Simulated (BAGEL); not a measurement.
# C2HFO2 (SMILES O=C1OC1F): HF/STO-3G (density fitting with qzvpp-jkfit)

Aim: the vertical singlet–triplet gap of C2HFO2 at HF/STO-3G (density fitting with qzvpp-jkfit), from 2 runs. 

Program for the calculation: BAGEL 1.2.2.

## (1) The structure to begin with

The species is C2HFO2 (6 atoms), meant as a singlet with charge 0. SMILES: `O=C1OC1F`. Geometry: relaxed at PBE0-D4/def2-TZVP.

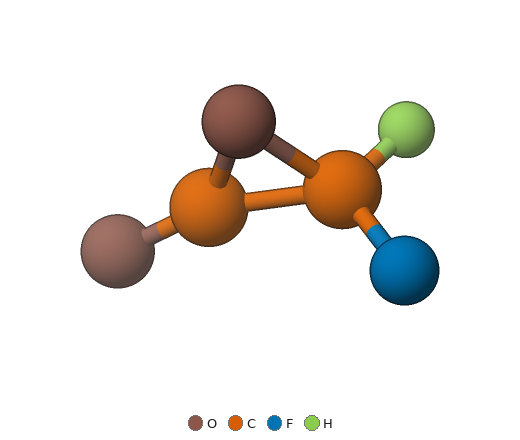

Viewed from a chosen angle; oxygen brown, carbon orange, fluorine blue, hydrogen green.

## (2) The energy at HF/STO-3G (density fitting with qzvpp-jkfit)

Contents of job.json:

```json
{ "bagel": [

{
  "title": "molecule",
  "basis": "sto-3g",
  "df_basis": "qzvpp-jkfit",
  "angstrom": "true",
  "geometry": [
    { "atom": "O", "xyz": [   -0.635200,   -1.919200,    0.071700 ] },
    { "atom": "C", "xyz": [   -0.117100,   -0.862400,    0.028300 ] },
    { "atom": "O", "xyz": [    1.094400,   -0.341000,   -0.198800 ] },
    { "atom": "C", "xyz": [   -0.014300,    0.576300,    0.067400 ] },
    { "atom": "F", "xyz": [   -0.384000,    1.307800,   -0.981200 ] },
    { "atom": "H", "xyz": [    0.098400,    1.174500,    0.966500 ] }
  ]
},
{
  "title": "hf"
},
{
  "title": "print",
  "file": "orbitals.molden",
  "orbitals": "true"
}

]}
```

Run with:

```bash
BAGEL_NUM_THREADS=1 BAGEL job.json > job.out
```

The log of the run:

```text
* using 1 threads per process

  ===============================================================
  ===============================================================

  *** Geometry ***

  { "atom" : "O", "xyz" : [     -1.200354,     -3.626762,      0.135493 ] },
  { "atom" : "C", "xyz" : [     -0.221287,     -1.629700,      0.053479 ] },
  { "atom" : "O", "xyz" : [      2.068116,     -0.644397,     -0.375678 ] },
  { "atom" : "C", "xyz" : [     -0.027023,      1.089049,      0.127368 ] },
  { "atom" : "F", "xyz" : [     -0.725655,      2.471384,     -1.854199 ] },
  { "atom" : "H", "xyz" : [      0.185949,      2.219483,      1.826420 ] },

  Number of auxiliary basis functions:      399

  Since a DF basis is specified, we compute 2- and 3-index integrals:
    o Being stored without compression. Storage requirement is 0.002 GB

  Number of basis functions:       26
  Number of electrons      :       38

    * METHOD: MOLECULE                             0.09

  *** RHF ***

  === Nuclear Repulsion ===
   166.0514333335

      * DIIS with orbital gradients will be used.

  === RHF iteration (sto-3g) ===
      0       -320.78933672          0.03482797           0.01
      1       -320.94813171          0.02158250           0.01
      2       -321.01939207          0.00308133           0.01
      3       -321.02234034          0.00149673           0.01
      4       -321.02336082          0.00053119           0.01
      5       -321.02356319          0.00016172           0.01
      6       -321.02357863          0.00003685           0.01
      7       -321.02357930          0.00001054           0.01
      8       -321.02357935          0.00000312           0.01
      9       -321.02357935          0.00000125           0.01
     10       -321.02357935          0.00000069           0.01
     11       -321.02357935          0.00000034           0.01
     12       -321.02357935          0.00000014           0.01
     13       -321.02357935          0.00000006           0.01
     14       -321.02357935          0.00000002           0.01
     15       -321.02357935          0.00000001           0.01
    * SCF iteration converged.

    * Permanent dipole moment:
           (    0.077123,    -0.555921,    -0.387453) a.u.

    * METHOD: HF                                   0.19

    * METHOD: PRINT                                0.00

  ===============================================================
```

Wall time 0.44 s (1 thread of Arm Neoverse V2, shared host); peak memory 0.081 GiB.

## (3) The triplet

Contents of calc.json:

```json
{ "bagel" : [

{
  "title" : "molecule",
  "basis" : "sto-3g",
  "df_basis" : "qzvpp-jkfit",
  "angstrom" : true,
  "geometry" : [
    { "atom" : "O", "xyz" : [   -0.635200,   -1.919200,    0.071700 ] },
    { "atom" : "C", "xyz" : [   -0.117100,   -0.862400,    0.028300 ] },
    { "atom" : "O", "xyz" : [    1.094400,   -0.341000,   -0.198800 ] },
    { "atom" : "C", "xyz" : [   -0.014300,    0.576300,    0.067400 ] },
    { "atom" : "F", "xyz" : [   -0.384000,    1.307800,   -0.981200 ] },
    { "atom" : "H", "xyz" : [    0.098400,    1.174500,    0.966500 ] }
  ]
},
{
  "title" : "uhf",
  "nopen" : 2
},
{
  "title" : "print",
  "file" : "orbitals.molden",
  "orbitals" : true
}

]}
```

Run with:

```bash
BAGEL_NUM_THREADS=1 BAGEL calc.json > calc.out
```

The log of the run:

```text
* using 1 threads per process

  ===============================================================
  ===============================================================

  *** Geometry ***

  { "atom" : "O", "xyz" : [     -1.200354,     -3.626762,      0.135493 ] },
  { "atom" : "C", "xyz" : [     -0.221287,     -1.629700,      0.053479 ] },
  { "atom" : "O", "xyz" : [      2.068116,     -0.644397,     -0.375678 ] },
  { "atom" : "C", "xyz" : [     -0.027023,      1.089049,      0.127368 ] },
  { "atom" : "F", "xyz" : [     -0.725655,      2.471384,     -1.854199 ] },
  { "atom" : "H", "xyz" : [      0.185949,      2.219483,      1.826420 ] },

  Number of auxiliary basis functions:      399

  Since a DF basis is specified, we compute 2- and 3-index integrals:
    o Being stored without compression. Storage requirement is 0.002 GB

  Number of basis functions:       26
  Number of electrons      :       38

    * METHOD: MOLECULE                             0.09

  *** Open-shell HF ***

  === Nuclear Repulsion ===
   166.0514333335

      * DIIS with orbital gradients will be used.

  === UHF iteration (sto-3g) ===
      0       -320.61025072          0.06174488           0.02
      1       -320.79769727          0.03398868           0.02
      2       -320.85849057          0.01578164           0.02
      3       -320.87824852          0.00550021           0.02
      4       -320.89049027          0.00298834           0.02
      5       -320.89371470          0.00137435           0.02
      6       -320.89467529          0.00065626           0.02
      7       -320.89497781          0.00032849           0.02
      8       -320.89508702          0.00016303           0.02
      9       -320.89510929          0.00011181           0.02
     10       -320.89511898          0.00008275           0.02
     11       -320.89512415          0.00006771           0.02
     12       -320.89512835          0.00005096           0.02
     13       -320.89513095          0.00003284           0.02
     14       -320.89513219          0.00001967           0.02
     15       -320.89513262          0.00001200           0.02
     16       -320.89513301          0.00000439           0.02
     17       -320.89513307          0.00000211           0.02
     18       -320.89513309          0.00000130           0.02
     19       -320.89513310          0.00000081           0.02
     20       -320.89513310          0.00000048           0.02
     21       -320.89513310          0.00000020           0.02
     22       -320.89513310          0.00000012           0.02
     23       -320.89513310          0.00000005           0.02
     24       -320.89513310          0.00000002           0.02
     25       -320.89513310          0.00000002           0.02
     26       -320.89513310          0.00000001           0.02
     27       -320.89513310          0.00000001           0.02
     28       -320.89513310          0.00000001           0.02
    * SCF iteration converged.

    * S^2 (UHF) is 2.0117

    * Permanent dipole moment:
           (    0.216343,    -0.299854,    -0.399124) a.u.

    * METHOD: UHF                                  0.55

    * METHOD: PRINT                                0.00

  ===============================================================
```

Wall time 0.8 s (1 thread of Arm Neoverse V2, shared host); peak memory 0.081 GiB.

## (4) Outcome

At HF/STO-3G (density fitting with qzvpp-jkfit):

| quantity | value |
| --- | --- |
| singlet: total energy | -321.02358 Eh |
| singlet: dipole moment | 1.73 D |
| singlet: HOMO energy | -9.10 eV |
| singlet: LUMO energy | 7.42 eV |
| singlet: HOMO–LUMO gap | 16.53 eV |
| triplet: total energy | -320.89513 Eh |
| triplet: dipole moment | 1.38 D |
| triplet: ⟨S²⟩ | 2.012 |
| vertical energy of the triplet above the singlet | 3.495 eV |

At this shape the triplet lies 3.50 eV (81 kcal/mol) above the singlet. In a minimal basis such a difference can be off by several eV, whatever the method.
